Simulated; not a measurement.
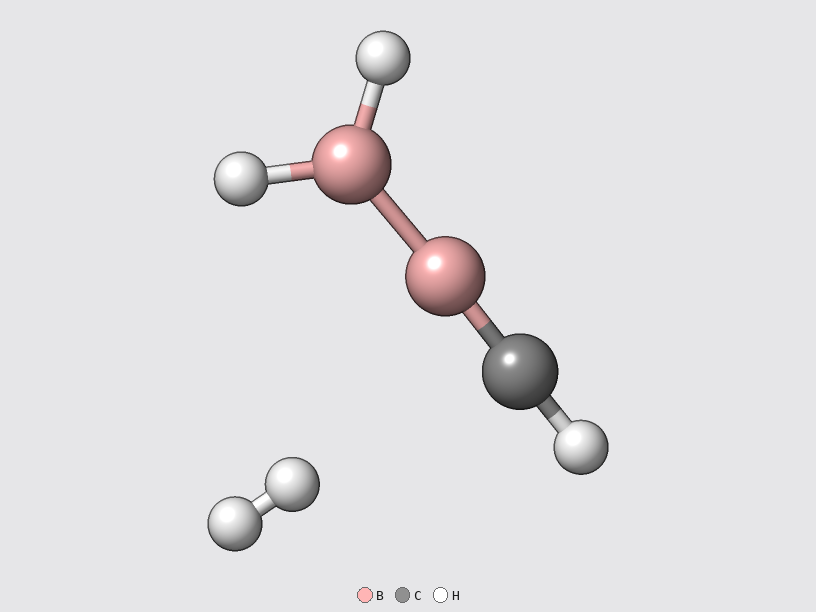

The species has charge −1 and is a spin singlet. The geometry was computed by an optimisation with PBE0-D4/def2-TZVPD. No frequency run is at hand to confirm it as a minimum. Properties computed with RKS PBE0-D4/def2-TZVPPD.

Q: Estimate the HOMO energy (Kohn–Sham orbital).

A: −0.50 eV.

Q: What is the dispersion correction?

A: −10.1 kJ/mol.

Timing: the PBE0-D4/def2-TZVPPD run behind this (8 atoms in its input) took 2.6 s on 2 threads of Arm Neoverse V1. The host was shared, and the program was a development build.
